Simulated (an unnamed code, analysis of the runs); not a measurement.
# Scatterers in a linear C chain, part 5 of 6

Which defect blocks the current most, and in which spin?

unnamed code; DFT RPBE, plane waves, PAW; relaxation of a chain's period (the session's first sound run).

So far, conductance of the junction (G₀): step 5 (transmission, 18 atoms, spin none, defect HH set into the chain) 0.0267; step 8 (transmission between the leads, 16 atoms, spin collinear, defect one C replaced …) 0.883. Also absolute moment (μB): step 7 (relaxing the junction, 16 atoms, spin collinear, defect one …) 5.27; step 8 5.53.

## 9. Conductance and thermopower from T(E), 16 atoms

This step: Landauer integrals over the computed T(E), interpolated linearly between its energies (analysis of the runs above).

This step gave:

| Property | Result |
| --- | --- |
| conductance at 300 K, interpolated from T(E) | 0.8826 G₀ |
| thermopower at 300 K | 3.859 μV/K |
| Lorenz number over L0 | 1.0000 |
| spin polarisation of the transmission | 86.53 % |

T(E) held rigid; rough near sharp steps of T(E). Conductance at 300 K against shift of the leads' level:

| shift of the leads' level (eV) | conductance at 300 K (G₀) |
| --- | --- |
| -1.50 | 0.418 |
| -1.25 | 0.562 |
| -1.00 | 0.754 |
| -0.75 | 0.954 |
| -0.50 | 1.05 |
| -0.25 | 0.999 |
| 0.00 | 0.883 |
| 0.25 | 0.781 |
| 0.50 | 0.714 |
| 0.75 | 0.681 |
| 1.00 | 0.675 |
| 1.25 | 0.695 |
| 1.50 | 0.751 |

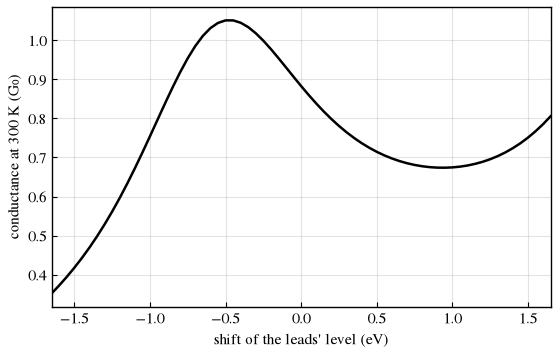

Conductance at 300 K, plotted against shift of the leads' level.

T(E) held rigid; rough near sharp steps of T(E). Thermopower at 300 K against shift of the leads' level:

```csv
shift of the leads' level (eV),thermopower at 300 K (μV/K)
-1.6,-8.33
-1.4,-8.64
-1.2,-8.82
-1.0,-8.15
-0.8,-5.94
-0.6,-2.35
-0.4,1.21
-0.2,3.34
0.0,3.86
0.2,3.37
0.4,2.49
0.6,1.53
0.8,0.608
1.0,-0.294
1.2,-1.27
1.4,-2.38
1.6,-3.59
```

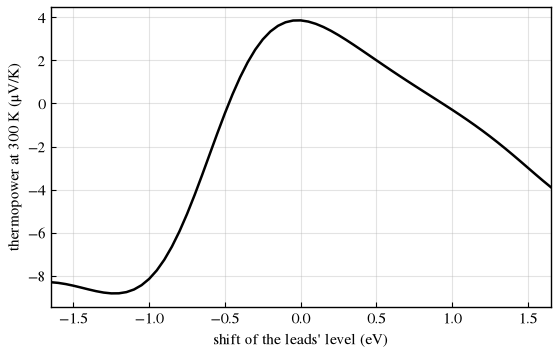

Thermopower at 300 K, plotted against shift of the leads' level.

The two levels move by half the bias each and T(E) is held rigid. Table of current from the zero-bias T(E) by bias:

```csv
bias (V),current from the zero-bias T(E) (μA)
0.000,0
0.100,6.84
0.200,13.7
0.300,20.5
0.400,27.4
0.500,34.3
0.600,41.2
0.700,48.1
0.800,55.0
0.900,61.9
1.000,68.8
1.100,75.6
1.200,82.3
1.300,89.0
1.400,95.5
1.500,102
1.600,108
1.700,114
1.800,120
1.900,126
2.000,132
```

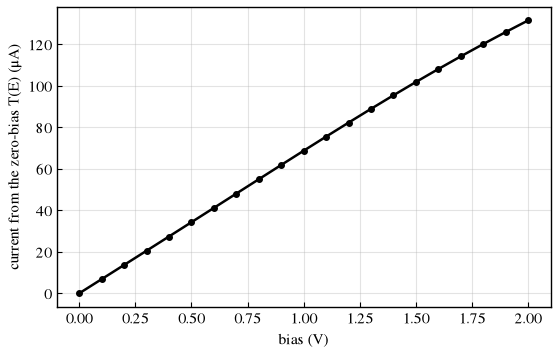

Current from the zero-bias T(E), plotted against bias.

The thermopower is 3.86 μV/K. The Lorenz ratio is 1.00, where the Wiedemann-Franz law gives 1. Moving the level by up to 0.1 eV either way gives 3.7 to 3.9 μV/K.

## 10. Relaxing the junction, 17 atoms, spin collinear, defect N placed at the side, bridge site

This step: DFT RPBE, plane waves, PAW; relaxation of a junction in a chain, ends held (unnamed code).

System of this step: linear C chain, N placed at the side, bridge site. The cell holds 17 atoms: 16 C and 1 N. Its edges and angles: a = 7.500 Å, b = 7.500 Å, c = 20.588 Å, α = 90.0°, β = 90.0°, γ = 90.0°. Regions: held atoms, 7 atoms (7 C); free atoms, 10 atoms (9 C and 1 N). Vacuum lies along a and b. The structure's axis is c.

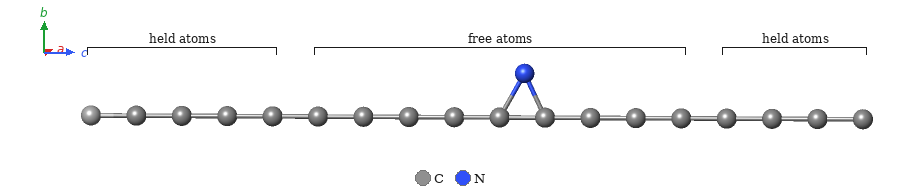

The cell of this step (carbon grey, nitrogen blue). Some periodic images of atoms are drawn too.

10 atoms at the defect are free to relax, while 7 stay where the perfect chain has them, so that the ends still repeat as a lead.

The input, input.yaml:

```yaml
crystal:
  lattice:
    - [7.5, 0.0, 0.0]
    - [0.0, 7.5, 0.0]
    - [0.0, 0.0, 20.5876434934]
  atoms:
    - { symbol: C, position: [0.5, 0.5, 0.0] }
    - { symbol: C, position: [0.5, 0.5, 0.0625] }
    - { symbol: C, position: [0.5, 0.5, 0.125] }
    - { symbol: C, position: [0.5, 0.5, 0.1875] }
    - { symbol: C, position: [0.5, 0.5, 0.25] }
    - { symbol: C, position: [0.5, 0.5, 0.3125] }
    - { symbol: C, position: [0.5, 0.5, 0.375] }
    - { symbol: C, position: [0.5, 0.5, 0.4375] }
    - { symbol: C, position: [0.5, 0.5, 0.5] }
    - { symbol: C, position: [0.5, 0.5, 0.5625] }
    - { symbol: C, position: [0.5, 0.5, 0.625] }
    - { symbol: C, position: [0.5, 0.5, 0.6875] }
    - { symbol: C, position: [0.5, 0.5, 0.75] }
    - { symbol: C, position: [0.5, 0.5, 0.8125] }
    - { symbol: C, position: [0.5, 0.5, 0.875] }
    - { symbol: C, position: [0.5, 0.5, 0.9375] }
    - { symbol: "N", position: [0.5, 0.665119462, 0.534331273], spin: 0.3 }
magnetization:
  spin_polarized: true
kpoints:
  mp_grid: { grid: [1, 1, 3] }
scf:
  occupations: { method: fermi_dirac, width: 0.05 }
hamiltonian:
  xc: rpbe
relax:
  constraints: [{ sites: [0, 1, 2, 3, 13, 14, 15] }]
  f_tol: 0.03
  max_steps: 40
```

Started as:

```
$ dft run input.yaml --threads 4 --pin off --max-ram 8192MiB --backend cpu --events-out ev --progress --plain --runs-dir out
```

Numbers of over 12 decimals in the logs are rounded to 6 here.

What it wrote:

```text
[...]
Crystal: 17 atoms, lattice volume = 1158.055 Å³
Basis set: ecut = 420 eV, 22709 PW (Γ), exchange–correlation on 108×108×288 points (8 copies of the dense FFT grid, shifted against one another)
Bands: 52, of which v1, the nominal top of the filled ones, is band 35 counted from 1 (34 counted from 0)
Symmetry: 2 space group operations
[...]
k-points: 2 of 3 (time reversal used)
[...]
Starting moments: Σ|m| = 0.3 μB on 1 of 17 sites
[...]
SCF iter   1: F=—  HF=-4415.418717 eV  |F-HF|=—  |Δ(HF+E_count)|=         —  Δρ=2.53e-2 (↑2.51e-2 ↓2.53e-2)  dr2=2.95e1  dr2_m=2.04e-2  M=0.191 μB ∫|m|=0.253 μB  β_m=0.30  ethr=3.10e-3  ⟨swp⟩=9.5  Hψ=1153  notcnv=0  defer=16
[...]
SCF iter   2: F=—  HF=-4407.714617 eV  |F-HF|=—  |Δ(HF+E_count)|=    7.70e0  Δρ=1.59e-2 (↑1.58e-2 ↓1.59e-2)  dr2=1.40e1  dr2_m=1.41e-2  M=0.383 μB ∫|m|=0.423 μB  β_m=0.30  ethr=3.10e-3  ⟨swp⟩=2.5  Hψ=404  notcnv=0  defer=44
[...]
spin=Collinear: LDOS preconditioning applied to the charge; magnetization (m = ρ↑ − ρ↓) channel mixes plain (no charge-response kernel on spin).
SCF iter   3: F=—  HF=-4405.275008 eV  |F-HF|=—  |Δ(HF+E_count)|=    2.44e0  Δρ=1.03e-2 (↑1.03e-2 ↓1.00e-2)  dr2=6.53e0  dr2_m=1.26e-2  M=0.465 μB ∫|m|=0.510 μB  β_m=1.00  ethr=3.10e-3  ⟨swp⟩=2.5  Hψ=384  notcnv=0  defer=44
[...]
SCF iter  15: F=-4403.722730 eV  HF=-4403.722730 eV  |F-HF|=2.30e-8  |Δ(HF+E_count)|=   1.26e-7  Δρ=1.32e-6 (↑1.32e-6 ↓1.32e-6)  dr2=6.50e-8  dr2_m=1.14e-8  M=0.422 μB ∫|m|=0.543 μB  ethr=6.22e-10  ⟨swp⟩=3.0  Hψ=427  notcnv=0
SCF 1 converged in 15 iterations: F = -4403.722730 eV  dr2 = 6.50e-8
[...]
relax step   1: F+E_penalty+E_count = -4403.72273006 eV  Δ(F+E_penalty+E_count) = +0.000e0 eV  max|allowed force component| = 5.597e0 eV/Å  Δτ_max = 0.0000 Å  (15 SCF iters, dr2 threshold 2.25e-5 eV, accepted)
[...]
SCF iter  16: F=-4404.529187 eV  HF=-4404.529188 eV  |F-HF|=5.33e-7  |Δ(HF+E_count)|=   1.83e-7  Δρ=3.93e-6 (↑3.93e-6 ↓2.82e-6)  dr2=6.89e-7  dr2_m=8.31e-8  M=0.343 μB ∫|m|=0.423 μB  ethr=1.00e-9  ⟨swp⟩=1.0  Hψ=532  notcnv=0
SCF 2 converged in 16 iterations: F = -4404.529187 eV  dr2 = 6.89e-7
[...]
relax step   2: F+E_penalty+E_count = -4404.52918740 eV  Δ(F+E_penalty+E_count) = -8.065e-1 eV  max|allowed force component| = 2.257e0 eV/Å  Δτ_max = 0.1644 Å  (16 SCF iters, dr2 threshold 1.00e-4 eV, accepted)
[...]
SCF iter  17: F=-4405.023225 eV  HF=-4405.023226 eV  |F-HF|=1.21e-6  |Δ(HF+E_count)|=   4.55e-7  Δρ=3.33e-6 (↑3.33e-6 ↓3.10e-6)  dr2=1.35e-6  dr2_m=5.02e-8  M=0.210 μB ∫|m|=0.243 μB  ethr=5.98e-10  ⟨swp⟩=1.0  Hψ=538  notcnv=0
SCF 3 converged in 17 iterations: F = -4405.023225 eV  dr2 = 1.35e-6
[...]
relax step   3: F+E_penalty+E_count = -4405.02322453 eV  Δ(F+E_penalty+E_count) = -4.940e-1 eV  max|allowed force component| = 1.906e0 eV/Å  Δτ_max = 0.1944 Å  (17 SCF iters, dr2 threshold 1.00e-4 eV, accepted)
[... from here on, the SCF cycles and remarks between the steps are left out ...]
relax step   4: F+E_penalty+E_count = -4405.27582961 eV  Δ(F+E_penalty+E_count) = -2.526e-1 eV  max|allowed force component| = 1.805e0 eV/Å  Δτ_max = 0.1946 Å  (19 SCF iters, dr2 threshold 1.00e-4 eV, accepted)
relax step   5: F+E_penalty+E_count = -4405.36965597 eV  Δ(F+E_penalty+E_count) = -9.383e-2 eV  max|allowed force component| = 5.620e-1 eV/Å  Δτ_max = 0.1934 Å  (15 SCF iters, dr2 threshold 1.00e-4 eV, accepted)
relax step   6: F+E_penalty+E_count = -4405.40122378 eV  Δ(F+E_penalty+E_count) = -3.157e-2 eV  max|allowed force component| = 1.550e-1 eV/Å  Δτ_max = 0.1562 Å  (19 SCF iters, dr2 threshold 3.06e-5 eV, accepted)
relax step   7: F+E_penalty+E_count = -4405.41056997 eV  Δ(F+E_penalty+E_count) = -9.346e-3 eV  max|allowed force component| = 1.666e-1 eV/Å  Δτ_max = 0.1472 Å  (20 SCF iters, dr2 threshold 1.83e-6 eV, accepted)
relax step   8: F+E_penalty+E_count = -4405.37929188 eV  Δ(F+E_penalty+E_count) = +3.128e-2 eV  max|allowed force component| = 1.298e0 eV/Å  Δτ_max = 0.0370 Å  (11 SCF iters, dr2 threshold 2.11e-6 eV, rejected (line search))
relax step   9: F+E_penalty+E_count = -4405.41365299 eV  Δ(F+E_penalty+E_count) = -3.083e-3 eV  max|allowed force component| = 6.509e-2 eV/Å  Δτ_max = 0.0178 Å  (12 SCF iters, accepted)
relax step  10: F+E_penalty+E_count = -4405.41528993 eV  Δ(F+E_penalty+E_count) = -1.637e-3 eV  max|allowed force component| = 3.077e-2 eV/Å  Δτ_max = 0.0338 Å  (17 SCF iters, accepted)
SCF iter   1: F=—  HF=-4405.416920 eV  |F-HF|=—  |Δ(HF+E_count)|=         —  Δρ=3.81e-4 (↑3.81e-4 ↓3.76e-4)  dr2=3.50e-3  dr2_m=1.38e-5  M=0.000 μB ∫|m|=0.001 μB  β_m=0.30  ethr=5.24e-5  ⟨swp⟩=2.5  Hψ=456  notcnv=0  defer=34
[...]
SCF iter  13: F=-4405.415445 eV  HF=-4405.415445 eV  |F-HF|=1.35e-10  |Δ(HF+E_count)|=  1.36e-10  Δρ=1.01e-7 (↑1.01e-7 ↓8.95e-8)  dr2=2.67e-10  dr2_m=5.73e-11  M=0.000 μB ∫|m|=0.000 μB  ethr=4.15e-12  ⟨swp⟩=1.0  Hψ=398  notcnv=0
[...]
SCF 11 converged in 13 iterations: F = -4405.415445 eV  dr2 = 2.67e-10
relax step  11: F+E_penalty+E_count = -4405.41544511 eV  Δ(F+E_penalty+E_count) = -1.552e-4 eV  max|allowed force component| = 1.793e-2 eV/Å  Δτ_max = 0.0120 Å  (13 SCF iters, accepted)
SCF converged after 13 iterations
Magnetization: 0.0001 μB (34.5001 up, 34.4999 down)
Absolute magnetization: 0.0002 μB (∫|ρ↑−ρ↓|, with the PAW one-centre terms)
[...]
Per-site moments (μB) at R_I (Å): [(1.676641156513783e-6, 0.530775), (1.95809942893761e-6, 0.530775), (1.4144291788563496e-6, 0.530775), (2.2393599609003894e-6, 0.530775), (1.294265885044713e-6, 0.525098), (2.167368270328269e-6, 0.525098), (1.478641117962611e-6, 0.521889), (2.0137049269831932e-6, 0.521889), (1.7977199516693697e-6, 0.552384), (1.7957793093534137e-6, 0.552039), (2.0766255207203265e-6, 0.522328), (1.4887525381441396e-6, 0.522328), (2.1245621422078713e-6, 0.526043), (1.427510964083893e-6, 0.526043), (1.9845942055625193e-6, 0.530775), (1.678432537981015e-6, 0.530775), (1.871773459418131e-5, 0.565323)]
Free energy (F): -4405.415445 eV
[...]
Internal energy: -4405.376330 eV  (E = F + TS)
E sigma→0 (E₀):  -4405.395887 eV
Entropy (-TS):   -0.039115 eV (-2.301 meV/atom)
Fermi energy:    -3.567407 eV
[...]
--- Forces (eV/Å), atoms counted from 1 ---
  atom   1  C      0.00000000     0.00811501     1.30840033
  atom   2  C      0.00000000    -0.01840196    -1.35294326
  atom   3  C      0.00000000    -0.03422415     1.52909487
  atom   4  C      0.00000000     0.03825527    -0.63242123
  atom   5  C      0.00000000     0.00125898    -0.00392060
  atom   6  C      0.00000000    -0.00165548    -0.00413037
  atom   7  C      0.00000000     0.00400121     0.00450263
  atom   8  C      0.00000000     0.00147892    -0.00571451
  atom   9  C      0.00000000    -0.00600672     0.00363587
  atom  10  C      0.00000000    -0.00679638     0.01315636
  atom  11  C      0.00000000    -0.00038847    -0.00480247
  atom  12  C      0.00000000    -0.00209831     0.00027026
  atom  13  C      0.00000000     0.00205380     0.00198649
  atom  14  C      0.00000000     0.13583847    -1.04955307
  atom  15  C      0.00000000    -0.11690194     1.56618362
  atom  16  C      0.00000000    -0.02249544    -1.36571513
  atom  17  N      0.00000000     0.01792821    -0.00802202
  max |Σ_I F_I| component: 3.90e-5 eV/Å
--- Relaxed structure (11 steps of the walk, 10 accepted, 0 SCFs on fresh bases) ---
  F+E_penalty+E_count = -4405.41544511 eV   max|allowed force component| = 1.793e-2 eV/Å
  atoms:
    - { symbol: C, position: [0.5, 0.5, 0.0] }
    - { symbol: C, position: [0.5, 0.5, 0.062500] }
    - { symbol: C, position: [0.5, 0.5, 0.125000] }
    - { symbol: C, position: [0.5, 0.5, 0.187500] }
    - { symbol: C, position: [0.5, 0.507898, 0.250777] }
    - { symbol: C, position: [0.5, 0.521394, 0.312412] }
    - { symbol: C, position: [0.5, 0.548480, 0.375318] }
    - { symbol: C, position: [0.5, 0.583774, 0.435412] }
    - { symbol: C, position: [0.5, 0.642303, 0.496862] }
    - { symbol: C, position: [0.5, 0.639594, 0.567046] }
    - { symbol: C, position: [0.5, 0.577230, 0.627951] }
    - { symbol: C, position: [0.5, 0.539610, 0.687910] }
    - { symbol: C, position: [0.5, 0.511863, 0.750708] }
    - { symbol: C, position: [0.5, 0.5, 0.812500] }
    - { symbol: C, position: [0.5, 0.5, 0.875000] }
    - { symbol: C, position: [0.5, 0.5, 0.937500] }
    - { symbol: N, position: [0.5, 0.796349, 0.532668] }
```

Run time: 2.7 min. Hardware: 4 threads of Arm Neoverse V1, shared host; peak memory 1.5 GiB.

The steps of the relaxation:

| step | energy less that of the first step (eV) | largest force component (eV/Å) |
| --- | --- | --- |
| 1 | 0.0000 | 5.5968 |
| 2 | -0.8065 | 2.2570 |
| 3 | -1.3005 | 1.9061 |
| 4 | -1.5531 | 1.8051 |
| 5 | -1.6469 | 0.5620 |
| 6 | -1.6785 | 0.1550 |
| 7 | -1.6878 | 0.1666 |
| 8 | -1.6566 | 1.2976 |
| 9 | -1.6909 | 0.0651 |
| 10 | -1.6926 | 0.0308 |
| 11 | -1.6927 | 0.0179 |

Relaxation step 8 was tried and not accepted.

Forces are held to the 2 operations that the run works with; a distortion that breaks them can't arise in this run.

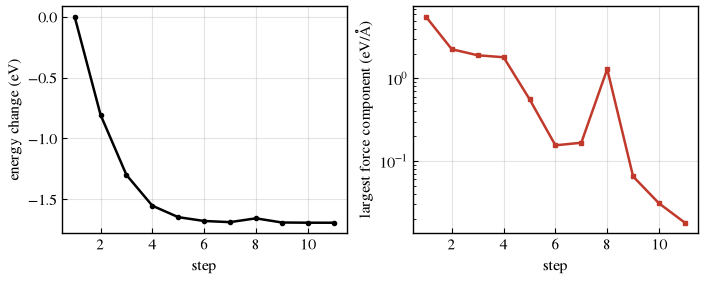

Energy and largest force along the relaxation.

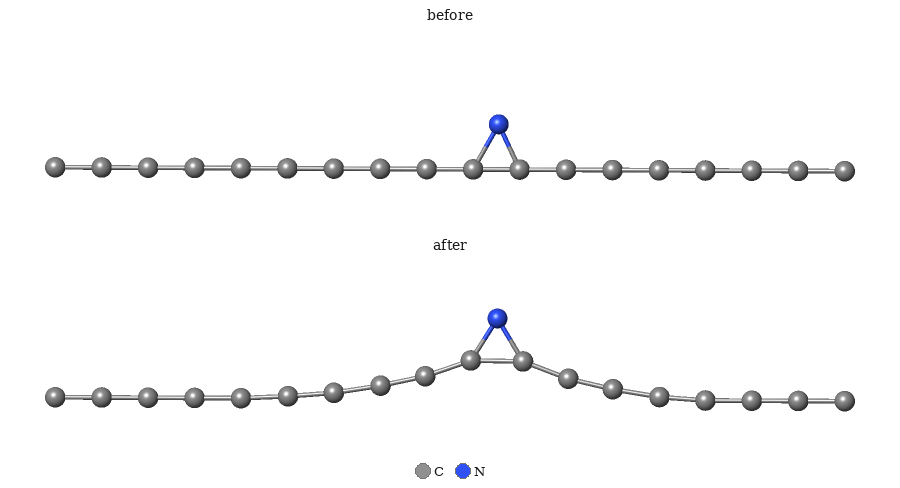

Before and after, at one scale.

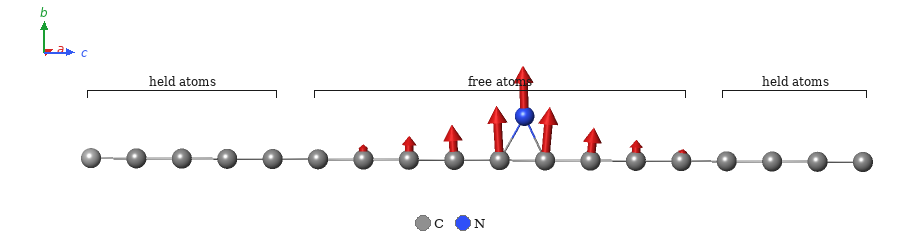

Displacements in the relaxation, exaggerated; the longest in the cell stands for 1.07 Å. Some periodic images of atoms are drawn too.

The atoms that moved most (Å):

```
atom     dx     dy      dz  length
  C9  0.000  1.067  -0.065   1.069
 C10  0.000  1.047   0.094   1.051
 N17  0.000  0.984  -0.034   0.985
  C8  0.000  0.628  -0.043   0.630
 C11  0.000  0.579   0.061   0.582
  C7  0.000  0.364   0.007   0.364
 C12  0.000  0.297   0.008   0.297
  C6  0.000  0.160  -0.002   0.160
```

Final coordinates:

```cif
data_structure
_symmetry_space_group_name_H-M 'P 1'
_symmetry_Int_Tables_number 1
_cell_length_a 7.5000
_cell_length_b 7.5000
_cell_length_c 20.5876
_cell_angle_alpha 90.000
_cell_angle_beta 90.000
_cell_angle_gamma 90.000
_cell_volume 1158.05
loop_
_atom_site_label
_atom_site_type_symbol
_atom_site_fract_x
_atom_site_fract_y
_atom_site_fract_z
_atom_site_occupancy
C1 C 0.50000 0.50000 0.00000 1
C2 C 0.50000 0.50000 0.06250 1
C3 C 0.50000 0.50000 0.12500 1
C4 C 0.50000 0.50000 0.18750 1
C5 C 0.50000 0.50790 0.25078 1
C6 C 0.50000 0.52139 0.31241 1
C7 C 0.50000 0.54848 0.37532 1
C8 C 0.50000 0.58377 0.43541 1
C9 C 0.50000 0.64230 0.49686 1
C10 C 0.50000 0.63959 0.56705 1
C11 C 0.50000 0.57723 0.62795 1
C12 C 0.50000 0.53961 0.68791 1
C13 C 0.50000 0.51186 0.75071 1
C14 C 0.50000 0.50000 0.81250 1
C15 C 0.50000 0.50000 0.87500 1
C16 C 0.50000 0.50000 0.93750 1
N17 N 0.50000 0.79635 0.53267 1
```

Numbers from this step:

```yaml
energy_at_zero_smearing: -4405.3959 eV
```

The largest force component on a free atom ends at 0.018 eV/Å, under the limit of 0.03. N ends nearest to C at 1.37 Å and C at 1.37 Å. 4 atoms of the wire itself, hydrogen apart, moved by over 0.45 Å, up to 1.07 Å.

(Part 5 of 6 ends here.)

[Logs are printed without paths, hosts, clocks, repeated set-up lines and the standing remarks that a program may print on its own settings, such as how far it seeks lower states.]

[Hosts, paths, dates, database ids (printed as entryN), source tags and the programs' standing remarks are cut or masked in the printed files.]
